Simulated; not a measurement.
# ClH3OSn: molecular dynamics

Aim: follow the molecule's vibrations and see whether its bonds hold. The start is relaxed first. Runs: 150 steps of 0.5 fs under a Nosé-Hoover thermostat at 700 K; 150 steps of 1 fs under a Nosé-Hoover thermostat at 700 K. SMILES of the start: [OH][SnH2][Cl].

Method: RKS B3LYP/def2-SVP.

## (1) Starting point

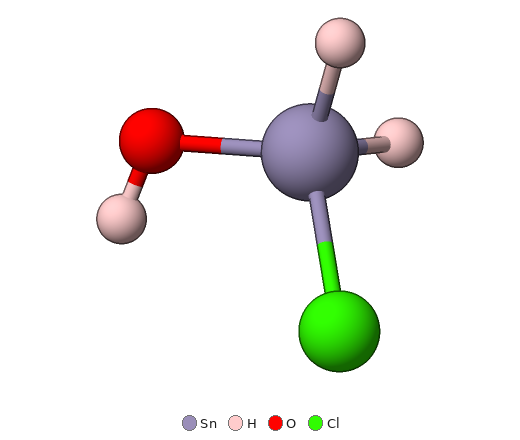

Start, viewed from a free direction; tin purple, hydrogen pink, oxygen red, chlorine green.

Structure file:

```xyz
6

Sn    0.0000    0.0000    0.0000
H     0.0000    0.0000    1.7400
O     1.8483    0.0000   -0.6527
H     2.1646   -0.9521   -0.7693
H    -0.8195    1.4198   -0.5794
Cl   -1.1351   -1.9666   -0.8025
```

## (2) Relaxing the start

Contents of input.yaml:

```yaml
crystal:
  periodic: [false, false, false]
  atoms:
    - { symbol: Sn, position_ang: [0.0, 0.0, 0.0] }
    - { symbol: H, position_ang: [0.0, 0.0, 1.74] }
    - { symbol: O, position_ang: [1.8483, 0.0, -0.6527] }
    - { symbol: H, position_ang: [2.1646, -0.9521, -0.7693] }
    - { symbol: H, position_ang: [-0.8195, 1.4198, -0.5794] }
    - { symbol: Cl, position_ang: [-1.1351, -1.9666, -0.8025] }
basis:
  gaussian: { orbitals: def2-SVP }
hamiltonian:
  xc: b3lyp
relax:
  f_tol: 0.02
  max_steps: 40
```

The run is started by

```sh
$ dft run input.yaml --threads 1 --pin off --max-ram 2048MiB --backend cpu --events-out ev --progress --plain --runs-dir out
```

Log, cut to the lines that bear on the results:

```text
Warning: RAYON_NUM_THREADS=1 ignored (pool sized by the plan → 1); use --threads N
[...]
Functional definition: B3LYP
[...]
843 factors; integrals over basis functions are off by at most 3.7e-4 eV
[...]
mean field -20447.60272673 eV, -751.4355403244 hartree, gradient 9.5e-6 eV, S^2 0.000000; 0 other end points of the search recorded, 0 dependent functions left out
[...]
reference -20447.60296526 eV, -751.4355490901 hartree; 25, 25 occupied and 48, 48 virtual orbitals, 843 factors
relax step   1: F+E_penalty+E_count = -20447.60272673 eV  Δ(F+E_penalty+E_count) = +0.000e0 eV  max|allowed force component| = 1.883e0 eV/Å  Δτ_max = 0.0000 Å  (24 SCF iters, accepted)
[...]
relax step   6: F+E_penalty+E_count = -20447.71173138 eV  Δ(F+E_penalty+E_count) = -8.810e-4 eV  max|allowed force component| = 4.099e-2 eV/Å  Δτ_max = 0.0681 Å  (28 SCF iters, accepted)
[...]
relax step   7: F+E_penalty+E_count = -20447.71220483 eV  Δ(F+E_penalty+E_count) = -4.734e-4 eV  max|allowed force component| = 1.637e-2 eV/Å  Δτ_max = 0.0197 Å  (29 SCF iters, accepted)
843 factors; integrals over basis functions are off by at most 3.9e-4 eV
[...]
mean field -20447.71220483 eV, -751.4395635703 hartree, gradient 2.5e-5 eV, S^2 0.000000; 1 other end points of the search recorded, 0 dependent functions left out
[...]
reference -20447.71244033 eV, -751.4395722249 hartree; 25, 25 occupied and 48, 48 virtual orbitals, 843 factors
Total energy: -20447.71244033 eV, -751.4395722249 hartree
Atom 0 at    -0.040394     0.008515     0.013346 Å, force     0.004680    -0.016366    -0.000810 eV/Å
Atom 1 at     0.046461    -0.133028     1.721689 Å, force    -0.002513     0.001638     0.001023 eV/Å
Atom 2 at     1.774315    -0.027979    -0.796775 Å, force     0.000462     0.014321    -0.004602 eV/Å
Atom 3 at     2.259549    -0.843129    -0.605296 Å, force    -0.004394    -0.002608     0.003238 eV/Å
Atom 4 at    -0.767879     1.405592    -0.643775 Å, force     0.004778    -0.000135    -0.001381 eV/Å
Atom 5 at    -1.213751    -1.908870    -0.753090 Å, force    -0.003013     0.003150     0.002531 eV/Å
Dipole moment:     0.089294     0.164779     0.363768 e Å
```

It took 23 s on 1 thread of Arm Neoverse V2, shared host; peak memory 0.15 GiB.

The steps of the relaxation:

```tsv
step	energy from step 1 (eV)	largest force component (eV/Å)
1	0.0000	1.8832
2	-0.0613	0.5774
3	-0.1044	0.2485
4	-0.1066	0.0762
5	-0.1081	0.1555
6	-0.1090	0.0410
7	-0.1095	0.0164
```

Step 1 is the start.

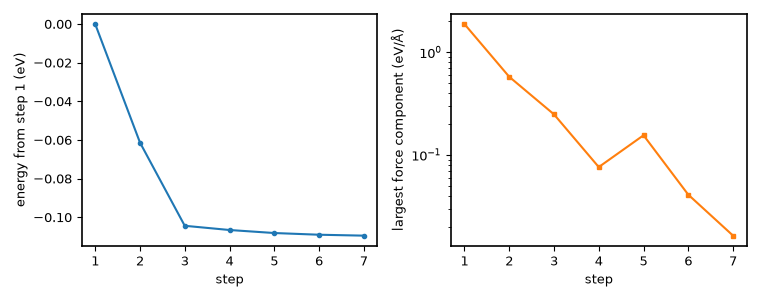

How energy and force went from step to step.

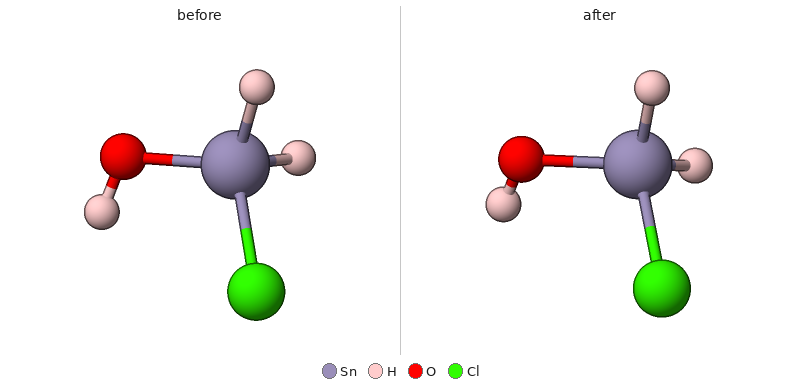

The structure before (left) and after (right), drawn at the same scale.

After: Bond lengths: Sn1–H2 1.716 Å, Sn1–O3 1.988 Å, O3–H4 0.968 Å, Sn1–H5 1.707 Å, Sn1–Cl6 2.375 Å. Angles: H2–Sn1–O3 111.0°, H2–Sn1–H5 118.2°, H2–Sn1–Cl6 106.2°, O3–Sn1–H5 104.3°, O3–Sn1–Cl6 107.7°, H5–Sn1–Cl6 109.0°, Sn1–O3–H4 113.1°.

## (3) Run 1

150 steps of 0.5 fs under a Nosé-Hoover thermostat at 700 K, from the relaxed start.

Contents of input.yaml:

```yaml
crystal:
  periodic: [false, false, false]
  atoms:
    - { symbol: Sn, position_ang: [-0.040394, 0.008515, 0.013346] }
    - { symbol: H, position_ang: [0.046461, -0.133028, 1.721689] }
    - { symbol: O, position_ang: [1.774315, -0.027979, -0.796775] }
    - { symbol: H, position_ang: [2.259549, -0.843129, -0.605296] }
    - { symbol: H, position_ang: [-0.767879, 1.405592, -0.643775] }
    - { symbol: Cl, position_ang: [-1.213751, -1.90887, -0.75309] }
basis:
  gaussian: { orbitals: def2-SVP }
hamiltonian:
  xc: b3lyp
md:
  timestep: 0.5
  n_steps: 150
  ensemble: nvt_nose_hoover
  temperature: 700.0
  initial_velocities: maxwell_boltzmann
  seed: 784741
```

The run is started by

```sh
$ dft run input.yaml --threads 1 --pin off --max-ram 2048MiB --backend cpu --events-out ev --progress --plain --runs-dir out
```

Log, cut to the lines that bear on the results:

```text
Warning: RAYON_NUM_THREADS=1 ignored (pool sized by the plan → 1); use --threads N
[...]
[... 1 set-up line as earlier in the session ...]
[...]
841 factors; integrals over basis functions are off by at most 3.1e-4 eV
[...]
mean field -20447.71220181 eV, -751.4395634594 hartree, gradient 8.5e-5 eV, S^2 0.000000; 0 other end points of the search recorded, 0 dependent functions left out
[...]
reference -20447.71243676 eV, -751.4395720938 hartree; 25, 25 occupied and 48, 48 virtual orbitals, 841 factors
md step     0: t =     0.00 fs  T =   700.0 K  F+E_penalty+E_count = -20447.71220181 eV  E_kin = 0.361928 eV  conserved = -20447.35027381 eV  (24 SCF iters)
[...]
md step    19: t =     9.50 fs  T =   352.4 K  F+E_penalty+E_count = -20447.53093013 eV  E_kin = 0.182189 eV  conserved = -20447.34934400 eV  (30 SCF iters)
[...]
md step    38: t =    19.00 fs  T =   337.2 K  F+E_penalty+E_count = -20447.52166804 eV  E_kin = 0.174357 eV  conserved = -20447.34961114 eV  (30 SCF iters)
[...]
md step    57: t =    28.50 fs  T =   249.2 K  F+E_penalty+E_count = -20447.47124762 eV  E_kin = 0.128860 eV  conserved = -20447.34865907 eV  (30 SCF iters)
[...]
md step    74: t =    37.00 fs  T =   529.2 K  F+E_penalty+E_count = -20447.61090061 eV  E_kin = 0.273599 eV  conserved = -20447.34959121 eV  (29 SCF iters)
md step    75: t =    37.50 fs  T =   473.4 K  F+E_penalty+E_count = -20447.58138893 eV  E_kin = 0.244746 eV  conserved = -20447.34942887 eV  (29 SCF iters)
```

## (4) The output, continued: dynamics from the start

The log, continued, cut to the lines that bear on the results:

```text
md step    76: t =    38.00 fs  T =   414.4 K  F+E_penalty+E_count = -20447.55026992 eV  E_kin = 0.214269 eV  conserved = -20447.34923056 eV  (29 SCF iters)
[...]
md step    94: t =    47.00 fs  T =   227.2 K  F+E_penalty+E_count = -20447.44486381 eV  E_kin = 0.117496 eV  conserved = -20447.34892471 eV  (30 SCF iters)
[...]
md step   112: t =    56.00 fs  T =   268.4 K  F+E_penalty+E_count = -20447.45832524 eV  E_kin = 0.138776 eV  conserved = -20447.34912742 eV  (28 SCF iters)
[...]
md step   130: t =    65.00 fs  T =   266.5 K  F+E_penalty+E_count = -20447.44594139 eV  E_kin = 0.137782 eV  conserved = -20447.34895335 eV  (31 SCF iters)
[...]
md step   148: t =    74.00 fs  T =   377.3 K  F+E_penalty+E_count = -20447.48791373 eV  E_kin = 0.195055 eV  conserved = -20447.34891626 eV  (29 SCF iters)
[...]
md step   149: t =    74.50 fs  T =   314.8 K  F+E_penalty+E_count = -20447.45433408 eV  E_kin = 0.162760 eV  conserved = -20447.34835547 eV  (29 SCF iters)
[...]
md step   150: t =    75.00 fs  T =   278.3 K  F+E_penalty+E_count = -20447.43448445 eV  E_kin = 0.143915 eV  conserved = -20447.34797708 eV  (25 SCF iters)
Total energy: -20447.43472001 eV, -751.4293661913 hartree
Atom 0 at    -0.049294     0.005332     0.015848 Å, force     0.535187     0.978336    -2.504565 eV/Å
Atom 1 at    -0.143253    -0.114047     1.573647 Å, force     0.039543    -0.250286     2.801293 eV/Å
Atom 2 at     1.751499    -0.071601    -0.817564 Å, force     0.684385    -0.877021     0.052256 eV/Å
Atom 3 at     2.214196    -0.946155    -0.808815 Å, force    -0.612569     0.891342     0.085092 eV/Å
Atom 4 at    -0.566106     1.513759    -0.615615 Å, force    -0.159777    -0.154816    -0.073419 eV/Å
Atom 5 at    -1.172705    -1.879209    -0.742889 Å, force    -0.486769    -0.587556    -0.360657 eV/Å
Dipole moment:     0.051756     0.087810     0.353188 e Å
```

It took 6.9 min on 1 thread of Arm Neoverse V2, shared host; peak memory 0.14 GiB.

## (5) What the atoms did

The trajectory, every 8 steps (energies from step 0):

```tsv
time (fs)	T (K)	potential energy change (meV/atom)	conserved energy change (meV/atom)
0.0	700	0.0	0.00
4.0	349	30.5	0.27
8.0	510	16.5	0.06
12.0	112	51.1	0.24
16.0	312	33.8	0.17
20.0	217	42.3	0.23
24.0	397	26.8	0.11
28.0	292	36.4	0.25
32.0	258	39.6	0.27
36.0	608	9.9	0.05
40.0	295	37.6	0.31
44.0	555	15.7	0.06
48.0	171	49.5	0.24
52.0	416	28.7	0.11
56.0	268	42.3	0.19
60.0	489	23.8	0.05
64.0	328	38.9	0.23
68.0	311	41.1	0.28
72.0	597	17.6	0.09
75.0	278	46.3	0.38
```

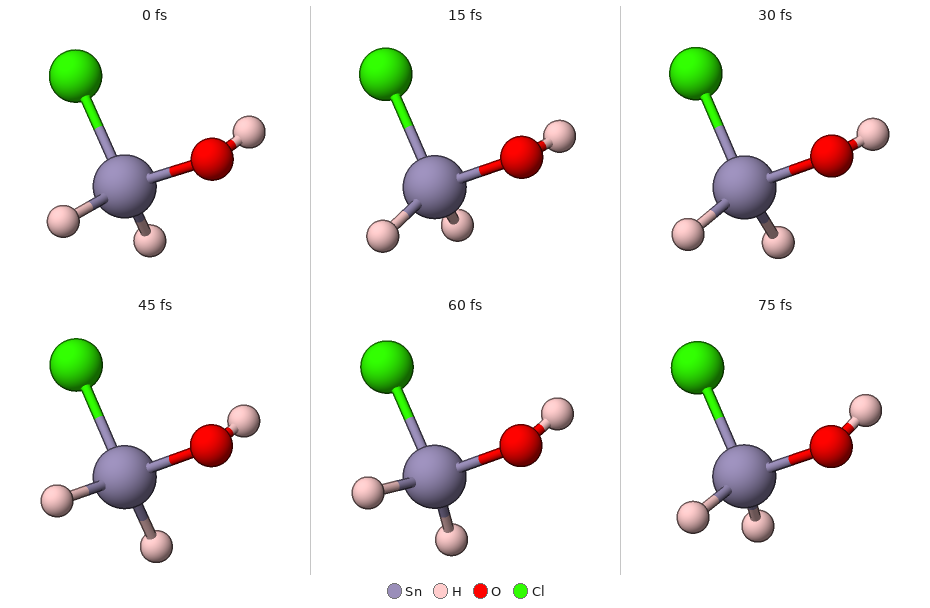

Six frames of the run, seen from a free direction. Sticks join atoms within a bonding distance in each frame.

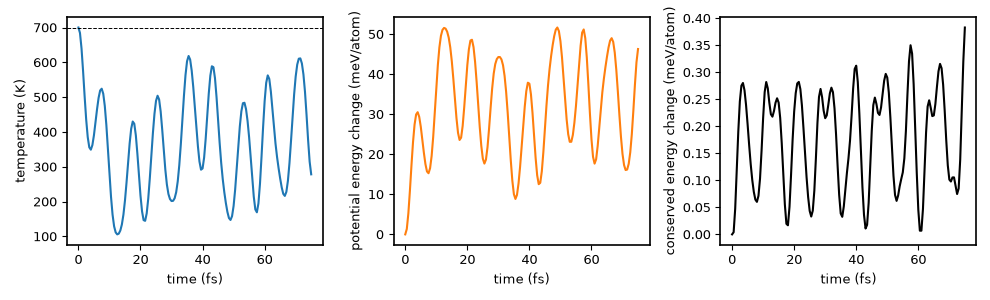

Traces against time; each panel has its own scale. The dashed line is the set temperature.

## (6) Frames from the trajectory

Positions (Å) and forces (eV/Å):

```xyz
6
time_fs=9.5 T=352 dE=0.1813
Sn   -0.038    0.020    0.014   -0.394   -0.880    1.103
H    -0.093   -0.480    1.764    0.229    0.633   -1.013
O     1.768   -0.046   -0.811   -0.350    0.450    0.033
H     2.182   -0.842   -0.484    0.572   -0.574    0.049
H    -0.637    1.529   -0.504   -0.138   -0.031   -0.020
Cl   -1.216   -1.934   -0.756    0.081    0.402   -0.152
6
time_fs=19.0 T=337 dE=0.1905
Sn   -0.038    0.027    0.017   -0.202   -0.455   -0.955
H    -0.056   -0.450    1.588    0.158   -0.035    1.219
O     1.762   -0.070   -0.814   -0.598    1.078   -0.331
H     2.260   -0.812   -0.504    0.623   -0.979    0.333
H    -0.601    1.595   -0.390   -0.094   -0.233   -0.150
Cl   -1.216   -1.950   -0.763    0.113    0.624   -0.117
6
time_fs=28.0 T=292 dE=0.2186
Sn   -0.040    0.029    0.018    0.337   -1.332    1.532
H     0.111   -0.289    1.846   -0.158    0.309   -1.398
O     1.759   -0.087   -0.813   -0.845    1.395   -0.499
H     2.323   -0.801   -0.569    0.615   -1.126    0.459
H    -0.667    1.547   -0.402   -0.144    0.037   -0.234
Cl   -1.214   -1.951   -0.771    0.196    0.717    0.140
6
time_fs=37.5 T=473 dE=0.1308
Sn   -0.041    0.023    0.024   -0.300   -0.139   -1.796
H     0.189   -0.014    1.627    0.044   -0.203    1.613
O     1.756   -0.087   -0.821   -0.607    1.074   -0.393
H     2.239   -0.860   -0.564    0.549   -0.937    0.305
H    -0.816    1.440   -0.584    0.132   -0.249   -0.023
Cl   -1.207   -1.936   -0.777    0.181    0.453    0.294
6
time_fs=47.0 T=227 dE=0.2673
Sn   -0.042    0.015    0.025    0.047    0.257    1.078
H     0.205    0.180    1.887   -0.357   -0.311   -1.599
O     1.754   -0.080   -0.833   -0.329    0.334    0.062
H     2.126   -0.921   -0.562    0.513   -0.454   -0.004
H    -0.908    1.223   -0.808    0.052    0.266    0.130
Cl   -1.196   -1.910   -0.776    0.074   -0.091    0.332
6
time_fs=56.0 T=268 dE=0.2539
Sn   -0.044    0.009    0.027   -0.305    0.316   -2.825
H     0.037    0.157    1.602    0.111    0.031    2.260
O     1.748   -0.081   -0.835   -0.086    0.274    0.104
H     2.180   -0.925   -0.672    0.194   -0.256    0.029
H    -0.916    1.155   -0.909    0.235    0.210    0.254
Cl   -1.183   -1.886   -0.767   -0.149   -0.575    0.177
6
time_fs=65.5 T=241 dE=0.2801
Sn   -0.047    0.005    0.020    0.147    0.536    1.392
H    -0.131    0.057    1.921    0.214   -0.092   -1.758
O     1.746   -0.082   -0.829    0.366   -0.089    0.085
H     2.271   -0.904   -0.806   -0.423    0.260    0.178
H    -0.776    1.300   -0.836    0.081    0.113    0.190
Cl   -1.174   -1.874   -0.754   -0.383   -0.727   -0.088
6
time_fs=75.0 T=278 dE=0.2777
Sn   -0.049    0.005    0.016    0.535    0.978   -2.505
H    -0.143   -0.114    1.574    0.040   -0.250    2.801
O     1.752   -0.072   -0.818    0.684   -0.877    0.052
H     2.214   -0.946   -0.809   -0.613    0.891    0.085
H    -0.566    1.514   -0.616   -0.160   -0.155   -0.073
Cl   -1.173   -1.879   -0.743   -0.487   -0.588   -0.361
```

On run 1: Against a set 700 K the second half averages 377 K with a spread of 134 K; 33 meV/atom has gone into potential energy, and a thermostat that acts over some 100 fs has not made it up in 75 fs. The conserved energy strays from its start by at most 0.38 meV/atom, 1.2 % of the mean kinetic energy, which is good for a step of 0.5 fs. No bond forms or breaks.

(Continued in part 2 of 2.)
